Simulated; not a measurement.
# The 1T-SnS2 monolayer under a gate

Aim: charge, voltage and capacitance of the 1T-SnS2 monolayer in a field-effect set-up.

Main program and level: unnamed code; plane-wave DFT, PBE-D3(BJ), built-in PAW (set soft_1); PAW set soft_1.

**1. The starting structure**

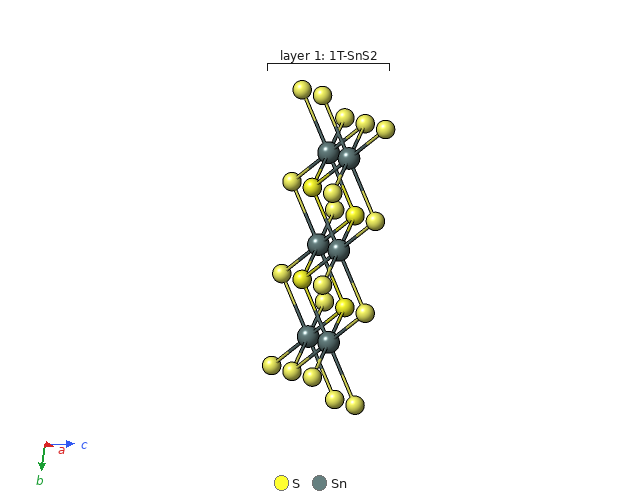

The starting structure, seen from the side, with the c axis across the page (sulfur yellow, tin teal). 1×2×1 cells are drawn. Some periodic images of atoms are drawn too.

The cell holds 3 atoms: 2 S and 1 Sn. Its edges and angles: a = 3.700 Å, b = 3.700 Å, c = 34.615 Å, α = 90.0°, β = 90.0°, γ = 120.0°. Vacuum lies along c.

**2. Relaxing the slab**

The starting cell is a guess, so the in-plane lattice and the atoms are relaxed first, with the slab cut off from its images along the normal.

File input.yaml:

```yaml
crystal:
  lattice:
    - [3.7, 0.0, 0.0]
    - [-1.85, 3.204293994, 0.0]
    - [0.0, 0.0, 34.6151668408]
  atoms:
    - { symbol: S, position: [0.6666666667, 0.3333333333, 0.4737807585] }
    - { symbol: Sn, position: [0.0, 0.0, 0.5] }
    - { symbol: S, position: [0.3333333333, 0.6666666667, 0.5262192415] }
  periodic: [true, true, false]
kpoints:
  mp_grid: { grid: [12, 12, 1] }
hamiltonian:
  xc: pbe
  dispersion: d3bj
  pseudopotentials: { kind: paw, paw: { folder: soft_1 } }
scf:
  occupations: { method: fermi_dirac, width: 0.05 }
  convergence: { dr2_threshold: 1.0e-09 }
relax:
  f_tol: 0.004
  max_steps: 90
  cell: {}
output:
  write_potential: true
  write_density: true
  volumetric_format: npy
```

Command:

```
$ dft run input.yaml --threads 4 --pin off --max-ram 8192MiB --backend cpu --events-out ev --progress --plain --runs-dir out
```

Numbers of over 12 decimals in the logs are rounded to 6 here.

The log of the run:

```text
Warning: relax.cell: scf.convergence.dr2_threshold = 1e-9 eV is looser than the 2.1490253459e-10 eV advised for a relaxation that steers and ends on the stress (1e-10 eV for each atom of the cell: 3, times the square of relax.cell.stress_2d_tol = 0.05 N/m over 11.8 Å (the atoms' height at the walk's start and 5 Å past either face), 4.232e-2 GPa, over a crystal's default 0.05). What an SCF threshold leaves in a stress goes as its square root, and in the free energy as the threshold itself, and one threshold admits the most on a small cell: [figures from the program's tests cut] Set scf.convergence.dr2_threshold to 2.1490253459e-10 eV or tighter. [rest of the remark cut]
Engine: dft, aarch64-unknown-linux-gnu
Pseudopotentials: kind: paw
Pseudopotential: S, paw, valence charge 6, recommended cutoff 420 eV (normal), soft_1/S.paw
Pseudopotential: Sn, paw, valence charge 14, recommended cutoff 420 eV (normal), soft_1/Sn.paw
Functional definition: PBE
  parameter kappa = 0.804
  parameter beta = 0.066725
  exchange = pbe_x(kappa = kappa, mu = beta*pi^2/3)
  correlation = pbe_c(beta = beta)
Crystal: 3 atoms, lattice volume = 410.394 Å³
Basis set: ecut = 420 eV, 8011 PW (Γ), exchange–correlation on 50×50×480 points (8 copies of the dense FFT grid, shifted against one another)
Bands: 17, of which v1, the nominal top of the filled ones, is band 13 counted from 1 (12 counted from 0)
Symmetry: 12 space group operations
Space group: P-3m1 (ITA 164), of the structure as read, at distance tolerance 7.4e-5 Å
k-points: 19 of 144
Non-local potential: S, projectors of the file, l = 0: 2, l = 1: 2, l = 2: 1
Non-local potential: Sn, projectors of the file, l = 0: 2, l = 1: 2, l = 2: 2, l = 3: 1
PAW form: soft (Blöchl's): semilocal exchange-correlation on the pseudo side does not see the compensation charge
PAW one-centre angular grid: S, 110 points (default); XC on 64 Gauss nodes
PAW one-centre angular grid: Sn, 590 points (default); XC on 64 Gauss nodes
Initial density: superposition of atomic densities (neutral atoms: chi_scale 0, normalization atom)
Initial wavefunctions: pseudopotential atomic-orbital guess
Functional: x = pbe(κ = 0.804, μ = 0.219515), c = pbe(β = 0.066725)
SCF iter   1: F=—  HF=-7827.515967 eV  |F-HF|=—  |Δ(HF+E_count)|=         —  Δρ=2.14e-2  dr2=2.53e0  ethr=3.10e-3  ⟨swp⟩=20.4  Hψ=4170  notcnv=0
preconditioner: auto → Resta (q_TF=auto, 1.723 Å⁻¹)  ε∞=1.3  [insulator: Δε(μ)=2.434 eV  Ē_g=16.823 eV  σ=0.050 eV  W_gap=1.00  n_scr=18 (ndim 8)  ℏωp=9.3 eV  f_vac=0.821  D(μ)=0.00/eV (n_scr^D=0)  ε∞_Penn≈1.3  vacuum switching on, ρ_ref=2.1e-2 e/Å³]
SCF iter   2: F=—  HF=-7826.689527 eV  |F-HF|=—  |Δ(HF+E_count)|=   8.26e-1  Δρ=7.41e-3  dr2=1.11e-1  ethr=3.10e-3  ⟨swp⟩=5.1  Hψ=1135  notcnv=0
SCF iter   3: F=—  HF=-7826.685871 eV  |F-HF|=—  |Δ(HF+E_count)|=   3.66e-3  Δρ=3.11e-3  dr2=2.06e-2  ethr=4.27e-4  ⟨swp⟩=3.6  Hψ=658  notcnv=0
SCF iter   4: F=—  HF=-7826.687658 eV  |F-HF|=—  |Δ(HF+E_count)|=   1.79e-3  Δρ=2.03e-4  dr2=1.36e-4  ethr=7.93e-5  ⟨swp⟩=2.7  Hψ=578  notcnv=0
SCF iter   5: F=—  HF=-7826.687658 eV  |F-HF|=—  |Δ(HF+E_count)|=   1.63e-7  Δρ=7.27e-5  dr2=3.53e-5  ethr=5.23e-7  ⟨swp⟩=4.6  Hψ=986  notcnv=0
SCF iter   6: F=—  HF=-7826.687642 eV  |F-HF|=—  |Δ(HF+E_count)|=   1.57e-5  Δρ=2.68e-5  dr2=1.76e-6  ethr=1.36e-7  ⟨swp⟩=3.6  Hψ=679  notcnv=0
SCF iter   7: F=—  HF=-7826.687668 eV  |F-HF|=—  |Δ(HF+E_count)|=   2.61e-5  Δρ=4.97e-6  dr2=6.47e-8  ethr=6.76e-9  ⟨swp⟩=3.4  Hψ=691  notcnv=0
SCF iter   8: F=—  HF=-7826.687668 eV  |F-HF|=—  |Δ(HF+E_count)|=   8.86e-8  Δρ=7.57e-7  dr2=1.26e-9  ethr=2.49e-10  ⟨swp⟩=3.5  Hψ=759  notcnv=0
SCF iter   9: F=-7826.687668 eV  HF=-7826.687668 eV  |F-HF|=3.54e-10  |Δ(HF+E_count)|=   2.42e-9  Δρ=1.24e-7  dr2=3.97e-11  ethr=3.85e-12  ⟨swp⟩=14.1  Hψ=2972  notcnv=0
SCF 1 converged in 9 iterations: F = -7826.687668 eV  dr2 = 3.97e-11
  greatest PAW one-centre occupation: 0.994 electrons in one spin orbital (limit 2), on the Sn atom at site 1 (counted from 0), in its partial waves of l = 2
relax step   1: F+E_penalty+E_count = -7826.68766837 eV  Δ(F+E_penalty+E_count) = +0.000e0 eV  max|allowed force component| = 6.157e0 eV/Å  Δτ_max = 0.0000 Å  P = +24.780 N/m  Ω = 410.394 Å³  fix = [c, alpha, beta]  reactions: c +0.000 N/m  (9 SCF iters, accepted)
Crystal: 3 atoms, lattice volume = 419.089 Å³
Basis set: ecut = 420 eV, 8251 PW (Γ), exchange–correlation on 50×50×480 points (8 copies of the dense FFT grid, shifted against one another)
Initial density: handed on by an earlier stage of this run
Initial wavefunctions: those handed on with the density
iter 1 solved again at ethr=6.37e-4 eV; its pass at ethr=3.10e-3 eV (dr2=1.66e-1 eV) is discarded
SCF iter   1: F=—  HF=-7828.911716 eV  |F-HF|=—  |Δ(HF+E_count)|=         —  Δρ=4.99e-3  dr2=1.66e-1  ethr=6.37e-4  ⟨swp⟩=2.2  Hψ=3385  notcnv=0
preconditioner: auto → Resta (q_TF=auto, 1.717 Å⁻¹)  ε∞=1.3  [insulator: Δε(μ)=1.909 eV  Ē_g=16.540 eV  σ=0.050 eV  W_gap=1.00  n_scr=18 (ndim 8)  ℏωp=9.2 eV  f_vac=0.818  D(μ)=0.00/eV (n_scr^D=0)  ε∞_Penn≈1.3  vacuum switching on, ρ_ref=2.0e-2 e/Å³]
SCF iter   2: F=—  HF=-7828.873440 eV  |F-HF|=—  |Δ(HF+E_count)|=   3.83e-2  Δρ=2.16e-3  dr2=1.19e-2  ethr=6.37e-4  ⟨swp⟩=4.5  Hψ=742  notcnv=0
SCF iter   3: F=—  HF=-7828.872733 eV  |F-HF|=—  |Δ(HF+E_count)|=   7.07e-4  Δρ=1.19e-3  dr2=2.34e-3  ethr=4.59e-5  ⟨swp⟩=3.0  Hψ=638  notcnv=0
SCF iter   4: F=—  HF=-7828.873016 eV  |F-HF|=—  |Δ(HF+E_count)|=   2.83e-4  Δρ=2.34e-4  dr2=2.23e-4  ethr=9.00e-6  ⟨swp⟩=2.8  Hψ=526  notcnv=0
SCF iter   5: F=—  HF=-7828.872980 eV  |F-HF|=—  |Δ(HF+E_count)|=   3.58e-5  Δρ=6.67e-5  dr2=2.16e-5  ethr=8.57e-7  ⟨swp⟩=3.6  Hψ=701  notcnv=0
SCF iter   6: F=—  HF=-7828.872950 eV  |F-HF|=—  |Δ(HF+E_count)|=   3.03e-5  Δρ=2.12e-5  dr2=2.83e-6  ethr=8.30e-8  ⟨swp⟩=3.9  Hψ=805  notcnv=0
SCF iter   7: F=—  HF=-7828.872970 eV  |F-HF|=—  |Δ(HF+E_count)|=   2.04e-5  Δρ=7.71e-6  dr2=3.73e-7  ethr=1.09e-8  ⟨swp⟩=3.3  Hψ=750  notcnv=0
SCF iter   8: F=—  HF=-7828.872970 eV  |F-HF|=—  |Δ(HF+E_count)|=   1.12e-7  Δρ=1.29e-6  dr2=6.14e-9  ethr=1.43e-9  ⟨swp⟩=3.2  Hψ=565  notcnv=0
SCF iter   9: F=-7828.872970 eV  HF=-7828.872970 eV  |F-HF|=1.44e-10  |Δ(HF+E_count)|=  6.12e-10  Δρ=2.75e-7  dr2=3.38e-10  ethr=3.85e-12  ⟨swp⟩=14.3  Hψ=3068  notcnv=0
SCF 2 converged in 9 iterations: F = -7828.872970 eV  dr2 = 3.38e-10
[...]
SCF iter   7: F=—  HF=-7829.942034 eV  |F-HF|=—  |Δ(HF+E_count)|=   2.28e-5  Δρ=2.06e-6  dr2=1.18e-8  ethr=1.11e-9  ⟨swp⟩=2.7  Hψ=651  notcnv=0
SCF iter   8: F=—  HF=-7829.942034 eV  |F-HF|=—  |Δ(HF+E_count)|=   3.47e-9  Δρ=4.81e-7  dr2=1.12e-9  ethr=3.85e-12  ⟨swp⟩=14.7  Hψ=3053  notcnv=0
SCF iter   9: F=-7829.942034 eV  HF=-7829.942034 eV  |F-HF|=5.28e-11  |Δ(HF+E_count)|=  5.73e-11  Δρ=1.24e-7  dr2=7.04e-11  ethr=3.85e-12  ⟨swp⟩=10.8  Hψ=2244  notcnv=0
SCF 3 converged in 9 iterations: F = -7829.942034 eV  dr2 = 7.04e-11
  greatest PAW one-centre occupation: 0.993 electrons in one spin orbital (limit 2), on the Sn atom at site 1 (counted from 0), in its partial waves of l = 2
relax step   3: F+E_penalty+E_count = -7829.94203391 eV  Δ(F+E_penalty+E_count) = -1.069e0 eV  max|allowed force component| = 1.728e0 eV/Å  Δτ_max = 0.1946 Å  P = +2.323 N/m  Ω = 418.496 Å³  energy of the carried Pulay correction = -1.618e-4 eV  fix = [c, alpha, beta]  reactions: c +0.000 N/m  (9 SCF iters, accepted)
[...]
relax step   4: F+E_penalty+E_count = -7830.24006722 eV  Δ(F+E_penalty+E_count) = -2.980e-1 eV  max|allowed force component| = 1.658e-1 eV/Å  Δτ_max = 0.1977 Å  P = -0.730 N/m  Ω = 406.665 Å³  energy of the carried Pulay correction = +7.554e-5 eV  fix = [c, alpha, beta]  reactions: c -0.000 N/m  (8 SCF iters, accepted)
[...]
relax step   5: F+E_penalty+E_count = -7830.24364345 eV  Δ(F+E_penalty+E_count) = -3.576e-3 eV  max|allowed force component| = 2.622e-2 eV/Å  Δτ_max = 0.0111 Å  P = -0.337 N/m  Ω = 405.200 Å³  energy of the carried Pulay correction = +1.054e-4 eV  fix = [c, alpha, beta]  reactions: c -0.000 N/m  (7 SCF iters, accepted)
[...]
relax step   6: F+E_penalty+E_count = -7830.24440678 eV  Δ(F+E_penalty+E_count) = -7.633e-4 eV  max|allowed force component| = 8.262e-3 eV/Å  Δτ_max = 0.0000 Å  P = -0.050 N/m  Ω = 403.138 Å³  energy of the carried Pulay correction = +1.476e-4 eV  fix = [c, alpha, beta]  reactions: c -0.000 N/m  (6 SCF iters, accepted)
[...]
relax step   7: F+E_penalty+E_count = -7830.24445740 eV  Δ(F+E_penalty+E_count) = -5.062e-5 eV  max|allowed force component| = 1.345e-3 eV/Å  Δτ_max = 0.0018 Å  P = -0.004 N/m  Ω = 402.581 Å³  energy of the carried Pulay correction = +1.591e-4 eV  fix = [c, alpha, beta]  reactions: c -0.000 N/m  (6 SCF iters, accepted)
Initial wavefunctions: pseudopotential atomic-orbital guess (no wavefunctions were taken with the density)
iter 1 solved again at ethr=5.00e-6 eV; its pass at ethr=3.10e-3 eV (dr2=1.30e-3 eV) is discarded
SCF iter   1: F=—  HF=-7830.244341 eV  |F-HF|=—  |Δ(HF+E_count)|=         —  Δρ=6.07e-6  dr2=1.45e-7  ethr=5.00e-6  ⟨swp⟩=4.6  Hψ=4717  notcnv=0
eigensolver tolerance schedule: the retry pair's looser diagonalisation over-reported the residual by 8950.20 of it (diagonalisation noise at an unbounded share of the residual, at the tolerance the schedule requests for it); recorded, not acted on — ethr = c·dr2/N_el stays at c = 1.0e-1
preconditioner: auto → Resta (q_TF=auto, 1.728 Å⁻¹)  ε∞=1.3  [insulator: Δε(μ)=1.574 eV  Ē_g=15.963 eV  σ=0.050 eV  W_gap=1.00  n_scr=18 (ndim 8)  ℏωp=9.4 eV  f_vac=0.800  D(μ)=0.00/eV (n_scr^D=0)  ε∞_Penn≈1.3  vacuum switching on, ρ_ref=1.8e-2 e/Å³]
SCF iter   2: F=—  HF=-7830.244360 eV  |F-HF|=—  |Δ(HF+E_count)|=   1.85e-5  Δρ=4.90e-6  dr2=2.28e-7  ethr=5.59e-10  ⟨swp⟩=6.1  Hψ=1289  notcnv=0
SCF iter   3: F=—  HF=-7830.244360 eV  |F-HF|=—  |Δ(HF+E_count)|=   4.98e-8  Δρ=2.73e-6  dr2=2.98e-8  ethr=5.59e-10  ⟨swp⟩=2.1  Hψ=416  notcnv=0
SCF iter   4: F=—  HF=-7830.244360 eV  |F-HF|=—  |Δ(HF+E_count)|=   1.71e-9  Δρ=8.93e-7  dr2=3.29e-9  ethr=1.15e-10  ⟨swp⟩=3.7  Hψ=725  notcnv=0
SCF iter   5: F=—  HF=-7830.244360 eV  |F-HF|=—  |Δ(HF+E_count)|=  2.90e-10  Δρ=5.00e-7  dr2=1.92e-9  ethr=3.85e-12  ⟨swp⟩=17.9  Hψ=3149  notcnv=0
SCF iter   6: F=-7830.244360 eV  HF=-7830.244360 eV  |F-HF|=6.18e-11  |Δ(HF+E_count)|=  2.06e-10  Δρ=9.69e-8  dr2=5.58e-11  ethr=3.85e-12  ⟨swp⟩=8.9  Hψ=2286  notcnv=0
SCF 8 converged in 6 iterations: F = -7830.244360 eV  dr2 = 5.58e-11
relax step   8: F+E_penalty+E_count = -7830.24435966 eV  Δ(F+E_penalty+E_count) = +9.773e-5 eV  max|allowed force component| = 1.333e-3 eV/Å  Δτ_max = 0.0000 Å  P = -0.008 N/m  Ω = 402.581 Å³  fix = [c, alpha, beta]  reactions: c -0.000 N/m  stress off target by 8.47e-3 N/m on what of the cell is left free  SCF on the basis re-selected at this cell (its energy is not comparable with the rows above)  (6 SCF iters)
basis re-selected at this cell: Δ(F+E_penalty+E_count) = +9.773e-5 eV, ΔP = -0.004 N/m vs the last step (what re-selecting the basis moved, of the pressure what is left beyond the Pulay correction that the steps carried, after the strain that the cell walked since its last selection, with what the two solves' SCF thresholds leave and, on support functions, any second-order correction that the steps lacked; it is no m [...]
WARN: The output density's exchange-correlation potential varies sharply where the density is thin. Do not read a vacuum level from v_tot or v_xc, or from such a field of the output density. On a cell that repeats whose density bears no net charge and no dipole along the vacuum's axis use v_es (v_loc + v_h of the components); under efield.dipole_correction with no amplitude use v_es + v_field, which holds any externa [...]
SCF converged after 6 iterations
Free energy (F): -7830.244360 eV
Harris-Foulkes:  -7830.244360 eV  (|F-HF|=6.18e-11)
Internal energy: -7830.244360 eV  (E = F + TS)
E sigma→0 (E₀):  -7830.244360 eV
Entropy (-TS):   -0.000000 eV (-0.000 meV/atom)
Fermi energy:    -5.949062 eV
--- Per-component energies (eV) ---
  E_band       = -458.800027
  E_kinetic    = 378.580224
  E_local      = -39940.486211  (includes V_loc(G=0)·N_el)
  E_nonlocal   = 214.320160
  E_hartree    = 19739.521234
  E_xc         = -302.100845
  E_vxc        = -243.757557  (∫ρ·V_xc dr)
  E_paw        = -5589.118936  (= ΣΔE_a)
  E_vpaw       = -346.499912  (= ΣTr[D̂ρ^β])
  E_aug_tail   = 0.000294  (compensation charges beyond the density's cutoff)
  E_ewald      = 17669.735365
  E_disp       = -0.695643  (pairwise vdW)
  E_smearing   = -0.000000  (= −TS)
  E_closure    = -0.000000  (closes the sum)
  Σ components = -7830.244360   (vs F -7830.244360, Δ=0.00e0)
--- Forces (eV/Å), atoms counted from 1 ---
  atom   1  S      0.00000000    -0.00000000     0.00133344
  atom   2  Sn     0.00000000     0.00000000     0.00000000
  atom   3  S      0.00000000     0.00000000    -0.00133344
  max |Σ_I F_I| component: 2.17e-19 eV/Å
--- 2D stress c σ (N/m, compression-positive) ---
       -0.008469      -0.000000      -0.000000
        0.000000      -0.008469      -0.000000
       -0.000000      -0.000000      -0.000000
  P = ½ c Tr σ = -0.0085 N/m
--- Band table (eV; the first three rows and the last of 19) ---
  k-point 0: bands = [... 9 lower, -7.2316, -7.2316, -6.8547, -6.8547, -4.3349, -2.9039, -1.3004, -1.3004]
  k-point 1: bands = [... 9 lower, -7.5851, -7.4578, -7.1508, -6.7863, -4.0373, -2.5041, -1.4518, -1.1298]
  k-point 2: bands = [... 9 lower, -7.8769, -7.8329, -7.4973, -6.7693, -3.8158, -2.0694, -1.1061, -0.7267]
  k-point 18: bands = [... 9 lower, -10.2977, -9.8904, -7.4172, -7.4172, -4.1081, -0.6446, -0.6446, 0.7798]
  the weakly bound empty levels are not read free of the cell's end (no_gap_told)
--- Relaxed structure (7 steps of the walk, 7 accepted, 1 SCFs on fresh bases) ---
  F+E_penalty+E_count = -7830.24435966 eV   max|allowed force component| = 1.333e-3 eV/Å   (the final SCF, on the basis selected at the relaxed cell)
  cell:  # Å, volume = 402.5815 Å³
    - [3.664615, 0.0, 0]
    - [-1.832307, 3.173650, 0]
    - [0, 0, 34.6151668408]
  atoms:
    - { symbol: S, position: [0.666667, 0.333333, 0.457122] }
    - { symbol: Sn, position: [0, 0, 0.5] }
    - { symbol: S, position: [0.333333, 0.666667, 0.542878] }
```

Run time: 18 s. Hardware: 4 threads of Arm Neoverse V1, shared host; peak memory 0.67 GiB; 70 s of CPU time.

Step by step:

```tsv
step	energy less that of the first step (eV)	largest force component (eV/Å)	volume (Å³)
1	0.0000	6.1571	410.39
2	-2.1853	3.7675	419.09
3	-3.2544	1.7282	418.50
4	-3.5524	0.1658	406.67
5	-3.5560	0.0262	405.20
6	-3.5567	0.0083	403.14
7	-3.5568	0.0013	402.58
8*	-3.5567	0.0013	402.58
```

Relaxation steps marked * repeat the geometry before them on a plane-wave basis chosen anew for their cell, so energy and pressure can jump there.

The run keeps the 12 symmetry operations that it works with, so distortions that break them were not tested.

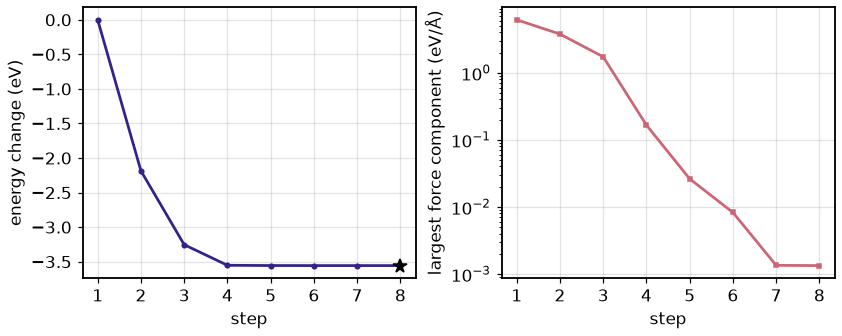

Energy and largest force along the relaxation. Stars mark steps on a basis chosen anew.

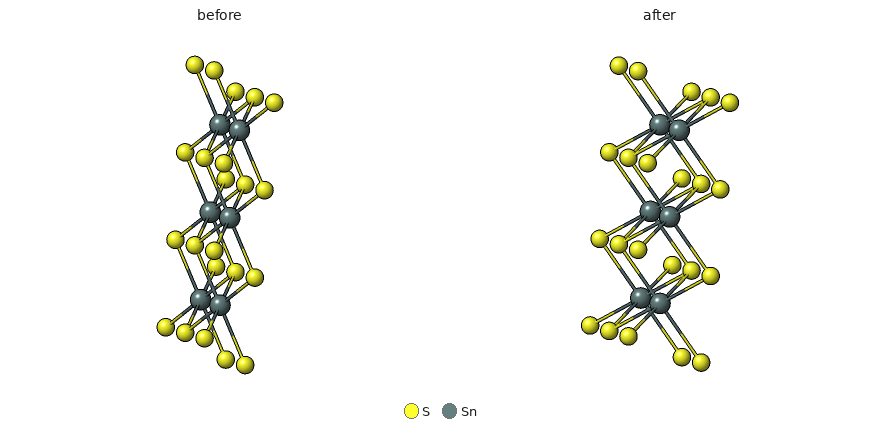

Before and after, at one scale.

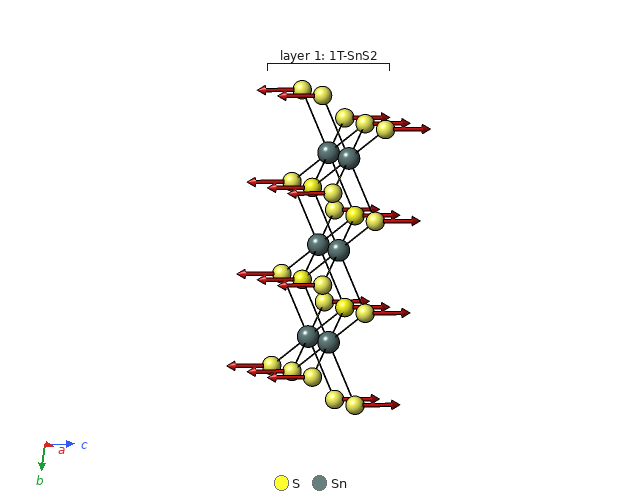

Displacements in the relaxation, exaggerated, measured against the changing cell; the longest in the cell stands for 0.58 Å. 1×2×1 cells are drawn. Some periodic images of atoms are drawn too.

```tsv
cell as run	before	after	change
a (Å)	3.700	3.665	-1.0 %
b (Å)	3.700	3.665	-1.0 %
```

The atoms that moved most (Å, along periodic axes as changes of fractional coordinates times the final cell, across vacuum about the mean position):

```tsv
atom	dx	dy	dz	length
S1	0.000	0.000	-0.577	0.577
S3	0.000	0.000	0.577	0.577
```

Final coordinates:

```cif
data_structure
_symmetry_space_group_name_H-M 'P 1'
_symmetry_Int_Tables_number 1
_cell_length_a 3.6646
_cell_length_b 3.6646
_cell_length_c 34.6152
_cell_angle_alpha 90.000
_cell_angle_beta 90.000
_cell_angle_gamma 120.000
_cell_volume 402.58
loop_
_atom_site_label
_atom_site_type_symbol
_atom_site_fract_x
_atom_site_fract_y
_atom_site_fract_z
_atom_site_occupancy
S1 S 0.66667 0.33333 0.45712 1
Sn2 Sn 0.00000 0.00000 0.50000 1
S3 S 0.33333 0.66667 0.54288 1
```

The lattice constant a goes from 3.700 to 3.665 Å.

(Continued in part 2 of 3.)

[Logs are printed without paths, hosts, clocks, repeated set-up lines and the standing remarks that a program may print on its own settings, such as how far it seeks lower states.]

[Hosts, paths, dates, database ids (printed as entryN), source tags and the programs' standing remarks are cut or masked in the printed files.]

[Maps of the electrostatic potential energy from the program leave out the sawtooth potential of an applied field or a dipole correction, so their vacuum need not be flat; planar profiles and work functions include it.]
